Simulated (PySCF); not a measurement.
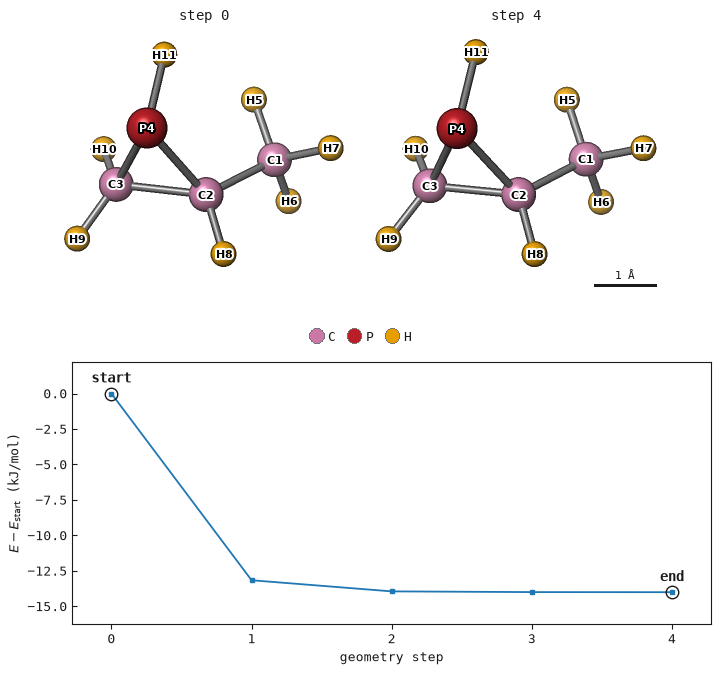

First and last geometry of a relaxation of C3H7P, with the history of the run. A ball-and-stick model, seen at a tilt.

The start comes from GFN2-xTB. Its atoms were then displaced at random by about 0.01 Å.

Level of theory: PBE0-D3(BJ)/def2-SVP geometry optimisation, gas phase in PySCF 2.14.0, density-fitted response routines. 

**Read the history and describe the run.**

It converged. The atom that moves furthest after the best rigid fit is P4 (0.046 Å). By element the largest moves are P 0.046 Å, H 0.044 Å, C 0.036 Å. Among the contacts that change: P4–H11 1.375 → 1.431 Å, C1–H6 1.051 → 1.103 Å, C2–P4 1.828 → 1.870 Å, C3–H10 1.067 → 1.095 Å. Bond angles that change, for instance: P4–C2–H8 114.1° → 111.0°, C2–C3–H9 115.8° → 118.6°, C1–C2–H8 111.6° → 113.9°. Over 4 geometry steps the energy falls by 14.0 kJ/mol.

```csv
step,"E − E(0), kJ/mol"
0,0.00
1,-13.16
2,-13.95
3,-14.00
4,-14.00
```

Cost: the PBE0-D3(BJ)/def2-SVP geometry optimisation behind this (11 atoms in its input) took 14 s of wall time on one thread of Arm Neoverse V2, with a peak memory of 0.4 GiB. The host was shared with other jobs.
